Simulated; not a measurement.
**Geometry relaxation, with input and output: C2HF2 (charge +1)**

- system: C2HF2, charge +1
- method: r2SCAN/def2-SVP, RKS

The geometry comes from this level: PBE0-D4/def2-TZVP. Figures and captions count atoms from 1; the log counts them from 0 in places.

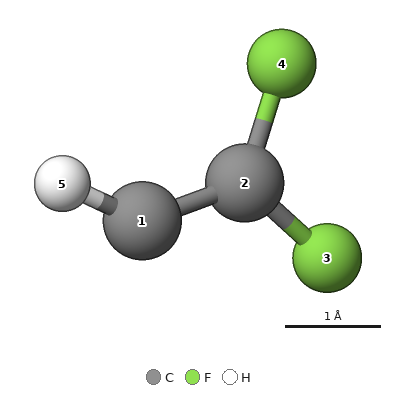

Fig. 1: The structure as given in the input (ball-and-stick view, seen at a tilt; atoms are numbered from 1 in the order of the input).

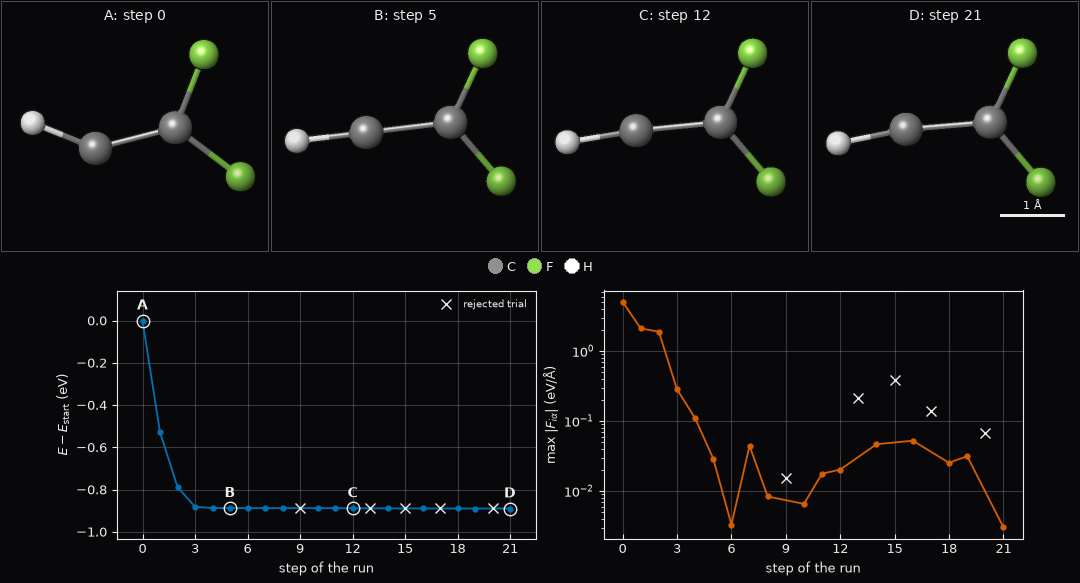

Fig. 2: Frames of the relaxation (ball-and-stick view, seen at a tilt) above the curves, on which the letters mark them (the first geometry is step 0 here and step 1 in the log).

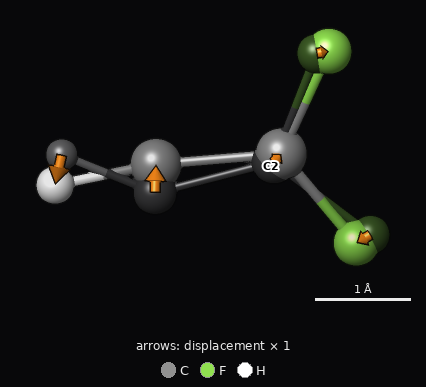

Fig. 3: Start (faint) and end (solid) with the displacements as orange arrows, at true length (ball-and-stick view, seen at a tilt). The two geometries are laid on each other by the best rigid fit. Over 21 geometry steps the energy falls by 0.890 eV. The largest force component goes from 5.1 to 0.003 eV/Å. The line search rejected the trial steps at points 9, 13, 15, 17, 20 (counted from 0) and went back. The atom that moves furthest after the best rigid fit is H5 (0.33 Å). By element the largest moves are H 0.33 Å, C 0.30 Å, F 0.18 Å. Distances before and after: C2–F4 1.320 → 1.272 Å, C2–F3 1.313 → 1.273 Å, C1–C2 1.301 → 1.339 Å, C1–H5 1.072 → 1.097 Å. Among the angles that change: C2–C1–H5 140.6° → 161.5°, F3–C2–F4 109.6° → 118.5°, C1–C2–F3 125.0° → 120.6°. (Atoms are counted from 1 in the order of the input.)

The input that produced these results follows, with the program's output.

**Input**
```yaml
crystal:
  periodic: [false, false, false]
  atoms:
    - {symbol: C, position_ang: [-0.028200, 0.912700, -0.014900]}
    - {symbol: C, position_ang: [0.163600, -0.366100, 0.124600]}
    - {symbol: F, position_ang: [1.043800, -0.911700, 0.932500]}
    - {symbol: F, position_ang: [-0.492600, -1.313200, -0.520300]}
    - {symbol: H, position_ang: [-0.636600, 1.604500, -0.563400]}
basis:
  gaussian:
    orbitals: def2-SVP
total_charge: 1
hamiltonian:
  xc: r2scan
relax: {}
```

Launched with:
```bash
dft run in.yaml --threads 1 --pin off --max-ram 3480MiB --events-out events.jsonl --progress --plain --runs-dir runs
```

**What the program printed**
```
The last accepted step is kept in runs//last_step.txt (removed where the run ends without a failure and the disk answers)
Functional definition: r2SCAN
  name "r2SCAN"
  parameter k0 = 0.174
  parameter k1 = 0.065
  parameter a1 = 4.9479
  exchange = r2scan_x(k0 = k0, k1 = k1, a1 = a1)
  correlation = r2scan_c
670 factors; their error is unknown
mean field evaluation 1: about -7493.5097 eV, gradient 6.1e1 eV
mean field evaluation 2: about -7418.0843 eV, gradient 1.8e2 eV
mean field evaluation 4: about -7499.7818 eV, gradient 8.3e0 eV
mean field evaluation 8: about -7499.9249 eV, gradient 4.2e-2 eV
mean field evaluation 16: about -7499.8791 eV, gradient 3.4e-5 eV
mean field -7499.87913751 eV, -275.6154747028 hartree, gradient 3.4e-5 eV, S^2 0.000000; 3 other end points of the search recorded, 0 dependent functions left out
the calculation of the forces begins
reference -7499.87914175 eV, -275.6154748588 hartree; 15, 15 occupied and 46, 46 virtual orbitals, 670 factors
relax step   1: F+E_penalty+E_count = -7499.87913751 eV  Δ(F+E_penalty+E_count) = +0.000e0 eV  max|allowed force component| = 5.067e0 eV/Å  Δτ_max = 0.0000 Å  (66 SCF iters, accepted)
these checks for a lower state are left out or cut short: starts, cluster_reference, orbital_swaps, neighbouring_geometries, increment
670 factors; their error is unknown
mean field evaluation 32: about -7500.4080 eV, gradient 1.1e-3 eV
mean field -7500.40795949 eV, -275.6349085522 hartree, gradient 7.6e-6 eV, S^2 0.000000; 0 other end points of the search recorded, 0 dependent functions left out
[... from here on the field's lines of each further geometry are left out, up to the last ...]
relax step   2: F+E_penalty+E_count = -7500.40795949 eV  Δ(F+E_penalty+E_count) = -5.288e-1 eV  max|allowed force component| = 2.108e0 eV/Å  Δτ_max = 0.1051 Å  (34 SCF iters, accepted)
relax step   3: F+E_penalty+E_count = -7500.66713244 eV  Δ(F+E_penalty+E_count) = -2.592e-1 eV  max|allowed force component| = 1.894e0 eV/Å  Δτ_max = 0.1950 Å  (37 SCF iters, accepted)
relax step   4: F+E_penalty+E_count = -7500.76065843 eV  Δ(F+E_penalty+E_count) = -9.353e-2 eV  max|allowed force component| = 2.841e-1 eV/Å  Δτ_max = 0.0621 Å  (30 SCF iters, accepted)
relax step   5: F+E_penalty+E_count = -7500.76646302 eV  Δ(F+E_penalty+E_count) = -5.805e-3 eV  max|allowed force component| = 1.099e-1 eV/Å  Δτ_max = 0.0262 Å  (31 SCF iters, accepted)
relax step   6: F+E_penalty+E_count = -7500.76679097 eV  Δ(F+E_penalty+E_count) = -3.279e-4 eV  max|allowed force component| = 2.896e-2 eV/Å  Δτ_max = 0.0064 Å  (32 SCF iters, accepted)
relax step   7: F+E_penalty+E_count = -7500.76679972 eV  Δ(F+E_penalty+E_count) = -8.753e-6 eV  max|allowed force component| = 3.308e-3 eV/Å  Δτ_max = 0.0008 Å  (23 SCF iters, accepted)
relax step   8: F+E_penalty+E_count = -7500.76696277 eV  Δ(F+E_penalty+E_count) = -1.630e-4 eV  max|allowed force component| = 4.437e-2 eV/Å  Δτ_max = 0.0329 Å  (30 SCF iters, accepted)
relax step   9: F+E_penalty+E_count = -7500.76700202 eV  Δ(F+E_penalty+E_count) = -3.925e-5 eV  max|allowed force component| = 8.344e-3 eV/Å  Δτ_max = 0.0012 Å  (23 SCF iters, accepted)
relax step  10: F+E_penalty+E_count = -7500.76698798 eV  Δ(F+E_penalty+E_count) = +1.403e-5 eV  max|allowed force component| = 1.529e-2 eV/Å  Δτ_max = 0.0015 Å  (32 SCF iters, rejected (line search))
relax step  11: F+E_penalty+E_count = -7500.76701182 eV  Δ(F+E_penalty+E_count) = -9.805e-6 eV  max|allowed force component| = 6.547e-3 eV/Å  Δτ_max = 0.0008 Å  (22 SCF iters, accepted)
relax step  12: F+E_penalty+E_count = -7500.76705015 eV  Δ(F+E_penalty+E_count) = -3.833e-5 eV  max|allowed force component| = 1.773e-2 eV/Å  Δτ_max = 0.0043 Å  (32 SCF iters, accepted)
relax step  13: F+E_penalty+E_count = -7500.76773389 eV  Δ(F+E_penalty+E_count) = -6.837e-4 eV  max|allowed force component| = 2.022e-2 eV/Å  Δτ_max = 0.0399 Å  (30 SCF iters, accepted)
relax step  14: F+E_penalty+E_count = -7500.76767483 eV  Δ(F+E_penalty+E_count) = +5.905e-5 eV  max|allowed force component| = 2.146e-1 eV/Å  Δτ_max = 0.0447 Å  (30 SCF iters, rejected (line search))
relax step  15: F+E_penalty+E_count = -7500.76806059 eV  Δ(F+E_penalty+E_count) = -3.267e-4 eV  max|allowed force component| = 4.661e-2 eV/Å  Δτ_max = 0.0178 Å  (30 SCF iters, accepted)
relax step  16: F+E_penalty+E_count = -7500.76405058 eV  Δ(F+E_penalty+E_count) = +4.010e-3 eV  max|allowed force component| = 3.863e-1 eV/Å  Δτ_max = 0.0968 Å  (30 SCF iters, rejected (line search))
relax step  17: F+E_penalty+E_count = -7500.76836119 eV  Δ(F+E_penalty+E_count) = -3.006e-4 eV  max|allowed force component| = 5.238e-2 eV/Å  Δτ_max = 0.0170 Å  (31 SCF iters, accepted)
relax step  18: F+E_penalty+E_count = -7500.76811327 eV  Δ(F+E_penalty+E_count) = +2.479e-4 eV  max|allowed force component| = 1.403e-1 eV/Å  Δτ_max = 0.0488 Å  (29 SCF iters, rejected (line search))
relax step  19: F+E_penalty+E_count = -7500.76860649 eV  Δ(F+E_penalty+E_count) = -2.453e-4 eV  max|allowed force component| = 2.532e-2 eV/Å  Δτ_max = 0.0244 Å  (30 SCF iters, accepted)
relax step  20: F+E_penalty+E_count = -7500.76863543 eV  Δ(F+E_penalty+E_count) = -2.894e-5 eV  max|allowed force component| = 3.140e-2 eV/Å  Δτ_max = 0.0078 Å  (33 SCF iters, accepted)
relax step  21: F+E_penalty+E_count = -7500.76838302 eV  Δ(F+E_penalty+E_count) = +2.524e-4 eV  max|allowed force component| = 6.655e-2 eV/Å  Δτ_max = 0.0090 Å  (31 SCF iters, rejected (line search))
the calculation of the forces begins
reference -7500.76867948 eV, -275.6481647674 hartree; 15, 15 occupied and 46, 46 virtual orbitals, 670 factors
relax step  22: F+E_penalty+E_count = -7500.76867524 eV  Δ(F+E_penalty+E_count) = -3.981e-5 eV  max|allowed force component| = 3.027e-3 eV/Å  Δτ_max = 0.0027 Å  (32 SCF iters, accepted)
670 factors; their error is unknown
mean field -7500.76867524 eV, -275.6481646113 hartree, gradient 1.1e-5 eV, S^2 0.000000; 1 other end points of the search recorded, 0 dependent functions left out
the calculation of the forces begins
reference -7500.76867948 eV, -275.6481647674 hartree; 15, 15 occupied and 46, 46 virtual orbitals, 670 factors
Total energy: -7500.76867948 eV, -275.6481647674 hartree
Atom 0 at    -0.298922     0.781118    -0.076790 Å, force     0.002358     0.000146     0.002371 eV/Å
Atom 1 at     0.131504    -0.475926     0.089942 Å, force    -0.000575     0.000108     0.003027 eV/Å
Atom 2 at     1.060224    -0.737735     0.919663 Å, force    -0.000523    -0.000140    -0.001408 eV/Å
Atom 3 at    -0.438699    -1.443103    -0.508666 Å, force     0.000119     0.000744    -0.001735 eV/Å
Atom 4 at    -0.404107     1.801845    -0.465649 Å, force    -0.001380    -0.000858    -0.002255 eV/Å
Dipole moment:    -0.200805     0.893273    -0.229477 e Å
```

**Trajectory as extended XYZ (Å, eV, eV/Å), 19 of the 22 frames kept, from step=1 to step=22**
```
5
Properties=species:S:1:pos:R:3:forces:R:3 step=1 energy=-7499.87914
C    -0.0282    0.9127   -0.0149   -1.9229  -0.8219  -1.8283
C     0.1636   -0.3661    0.1246    2.3498  -5.0665   2.0433
F     1.0438   -0.9117    0.9325   -0.8656   1.3164  -0.7700
F    -0.4926   -1.3132   -0.5203    0.2988   2.4185   0.3561
H    -0.6366    1.6045   -0.5634    0.1399   2.1536   0.1989
5
Properties=species:S:1:pos:R:3:forces:R:3 step=2 energy=-7500.40796
C    -0.0746    0.8687   -0.0598   -1.7696  -0.4661  -1.6733
C     0.1696   -0.4194    0.1286    1.5536  -2.1077   1.3890
F     1.0558   -0.8929    0.9443   -0.5905   0.8023  -0.5279
F    -0.4823   -1.3362   -0.5113    0.0376   1.2581   0.0751
H    -0.6185    1.7060   -0.5433    0.7689   0.5134   0.7370
5
Properties=species:S:1:pos:R:3:forces:R:3 step=3 energy=-7500.66713
C    -0.1922    0.7707   -0.1732   -0.1836   1.4600  -0.1276
C     0.1675   -0.4912    0.1237   -0.1599   1.3533  -0.0972
F     1.0650   -0.8098    0.9558    0.0904  -0.0318   0.0799
F    -0.4645   -1.3944   -0.4963   -0.3044  -0.8880  -0.3165
H    -0.5258    1.8510   -0.4516    0.5575  -1.8936   0.4614
5
Properties=species:S:1:pos:R:3:forces:R:3 step=5 energy=-7500.76646
C    -0.1995    0.7819   -0.1788    0.0466  -0.1023   0.0404
C     0.1356   -0.4787    0.0947    0.0167  -0.0050   0.0177
F     1.0482   -0.7490    0.9417   -0.0430   0.0173  -0.0406
F    -0.4580   -1.4416   -0.4920    0.0089  -0.0199   0.0069
H    -0.4764    1.8137   -0.4071   -0.0293   0.1099  -0.0244
5
Properties=species:S:1:pos:R:3:forces:R:3 step=6 energy=-7500.76679
C    -0.1999    0.7809   -0.1790   -0.0095   0.0290  -0.0066
C     0.1329   -0.4803    0.0926    0.0077  -0.0253  -0.0002
F     1.0463   -0.7448    0.9399    0.0013   0.0003   0.0035
F    -0.4561   -1.4476   -0.4906   -0.0013  -0.0007   0.0012
H    -0.4733    1.8179   -0.4043    0.0017  -0.0033   0.0020
5
Properties=species:S:1:pos:R:3:forces:R:3 step=7 energy=-7500.76680
C    -0.2002    0.7811   -0.1793   -0.0004   0.0009  -0.0001
C     0.1328   -0.4806    0.0921    0.0008  -0.0033   0.0005
F     1.0462   -0.7443    0.9399   -0.0022   0.0008  -0.0020
F    -0.4560   -1.4484   -0.4904    0.0014   0.0024   0.0014
H    -0.4728    1.8183   -0.4038    0.0003  -0.0008   0.0002
5
Properties=species:S:1:pos:R:3:forces:R:3 step=8 energy=-7500.76696
C    -0.2227    0.7803   -0.1553   -0.0149   0.0400  -0.0040
C     0.1329   -0.4806    0.0920    0.0042  -0.0031  -0.0032
F     1.0501   -0.7442    0.9357   -0.0062   0.0015  -0.0050
F    -0.4520   -1.4482   -0.4946    0.0035   0.0059   0.0042
H    -0.4584    1.8188   -0.4192    0.0133  -0.0444   0.0080
5
Properties=species:S:1:pos:R:3:forces:R:3 step=9 energy=-7500.76700
C    -0.2232    0.7806   -0.1548   -0.0055  -0.0048   0.0071
C     0.1329   -0.4803    0.0920    0.0010   0.0035  -0.0083
F     1.0501   -0.7439    0.9354    0.0006  -0.0009   0.0020
F    -0.4519   -1.4478   -0.4948    0.0007   0.0017   0.0023
H    -0.4578    1.8177   -0.4194    0.0032   0.0005  -0.0031
5
Properties=species:S:1:pos:R:3:forces:R:3 step=10 energy=-7500.76699 accepted=F
C    -0.2235    0.7804   -0.1544   -0.0061   0.0074   0.0010
C     0.1339   -0.4801    0.0909   -0.0137  -0.0118   0.0153
F     1.0497   -0.7439    0.9357    0.0111  -0.0009  -0.0021
F    -0.4523   -1.4476   -0.4944    0.0049  -0.0016  -0.0079
H    -0.4578    1.8173   -0.4194    0.0038   0.0069  -0.0064
5
Properties=species:S:1:pos:R:3:forces:R:3 step=11 energy=-7500.76701
C    -0.2237    0.7805   -0.1543   -0.0053  -0.0025   0.0065
C     0.1330   -0.4803    0.0917    0.0003  -0.0009  -0.0018
F     1.0501   -0.7438    0.9354    0.0020  -0.0002   0.0007
F    -0.4519   -1.4478   -0.4947    0.0003  -0.0004  -0.0009
H    -0.4574    1.8176   -0.4196    0.0027   0.0039  -0.0045
5
Properties=species:S:1:pos:R:3:forces:R:3 step=13 energy=-7500.76773
C    -0.2542    0.7802   -0.1223   -0.0063  -0.0106   0.0123
C     0.1335   -0.4791    0.0904   -0.0086   0.0026   0.0109
F     1.0544   -0.7419    0.9296    0.0059  -0.0056  -0.0050
F    -0.4471   -1.4461   -0.5003    0.0061  -0.0067  -0.0049
H    -0.4366    1.8131   -0.4389    0.0029   0.0202  -0.0134
5
Properties=species:S:1:pos:R:3:forces:R:3 step=14 energy=-7500.76768 accepted=F
C    -0.2863    0.7785   -0.0914   -0.0339   0.2146  -0.0556
C     0.1333   -0.4773    0.0832    0.0269  -0.0943   0.1673
F     1.0560   -0.7357    0.9234    0.0062   0.0135  -0.0512
F    -0.4413   -1.4478   -0.5027   -0.0121  -0.0523  -0.0747
H    -0.4118    1.8086   -0.4540    0.0129  -0.0815   0.0142
5
Properties=species:S:1:pos:R:3:forces:R:3 step=15 energy=-7500.76806
C    -0.2665    0.7805   -0.1096   -0.0105  -0.0072   0.0073
C     0.1328   -0.4783    0.0892    0.0200  -0.0084   0.0466
F     1.0558   -0.7407    0.9270   -0.0088   0.0067  -0.0218
F    -0.4446   -1.4461   -0.5020   -0.0051  -0.0131  -0.0189
H    -0.4275    1.8108   -0.4462    0.0044   0.0221  -0.0132
5
Properties=species:S:1:pos:R:3:forces:R:3 step=16 energy=-7500.76405 accepted=F
C    -0.3339    0.7815   -0.0400   -0.0004   0.3808  -0.2224
C     0.1293   -0.4745    0.0839    0.1081  -0.0294   0.2108
F     1.0634   -0.7337    0.9127   -0.0896   0.0533  -0.1134
F    -0.4310   -1.4453   -0.5122   -0.0302  -0.0184  -0.0598
H    -0.3778    1.7982   -0.4859    0.0121  -0.3863   0.1848
5
Properties=species:S:1:pos:R:3:forces:R:3 step=17 energy=-7500.76836
C    -0.2784    0.7808   -0.0974   -0.0094  -0.0039   0.0020
C     0.1319   -0.4778    0.0890    0.0354   0.0031   0.0524
F     1.0574   -0.7397    0.9243   -0.0202   0.0132  -0.0278
F    -0.4420   -1.4458   -0.5041   -0.0125  -0.0139  -0.0215
H    -0.4189    1.8087   -0.4533    0.0067   0.0015  -0.0050
5
Properties=species:S:1:pos:R:3:forces:R:3 step=19 energy=-7500.76861
C    -0.2969    0.7804   -0.0816    0.0234   0.0143   0.0253
C     0.1318   -0.4762    0.0902   -0.0027  -0.0007  -0.0008
F     1.0601   -0.7382    0.9205   -0.0092   0.0088  -0.0053
F    -0.4392   -1.4433   -0.5077   -0.0028  -0.0147  -0.0088
H    -0.4059    1.8035   -0.4629   -0.0087  -0.0077  -0.0104
5
Properties=species:S:1:pos:R:3:forces:R:3 step=20 energy=-7500.76864
C    -0.3007    0.7812   -0.0748   -0.0055  -0.0030   0.0010
C     0.1299   -0.4761    0.0909    0.0085   0.0004  -0.0314
F     1.0606   -0.7365    0.9185    0.0011  -0.0083   0.0145
F    -0.4379   -1.4437   -0.5095   -0.0011   0.0129   0.0144
H    -0.4020    1.8013   -0.4665   -0.0029  -0.0020   0.0015
5
Properties=species:S:1:pos:R:3:forces:R:3 step=21 energy=-7500.76838 accepted=F
C    -0.3059    0.7817   -0.0675   -0.0077   0.0153  -0.0412
C     0.1334   -0.4752    0.0866   -0.0665  -0.0164   0.0423
F     1.0596   -0.7360    0.9186    0.0375  -0.0142  -0.0055
F    -0.4383   -1.4434   -0.5093    0.0288   0.0310  -0.0050
H    -0.3988    1.7992   -0.4699    0.0080  -0.0157   0.0095
5
Properties=species:S:1:pos:R:3:forces:R:3 step=22 energy=-7500.76868
C    -0.2989    0.7811   -0.0768    0.0024   0.0001   0.0024
C     0.1315   -0.4759    0.0899   -0.0006   0.0001   0.0030
F     1.0602   -0.7377    0.9197   -0.0005  -0.0001  -0.0014
F    -0.4387   -1.4431   -0.5087    0.0001   0.0007  -0.0017
H    -0.4041    1.8018   -0.4656   -0.0014  -0.0009  -0.0023
```

**Results in brief**

```tsv
quantity	value
outcome	converged
total energy	−275.648165 hartree
basis functions	61
largest force	0.003 eV/Å
SCF solution under orbital rotations	stable
hardware	1 thread of Arm Neoverse V1, 24 GiB of memory available, shared host
wall time	48 s
peak memory	0.11 GiB
```
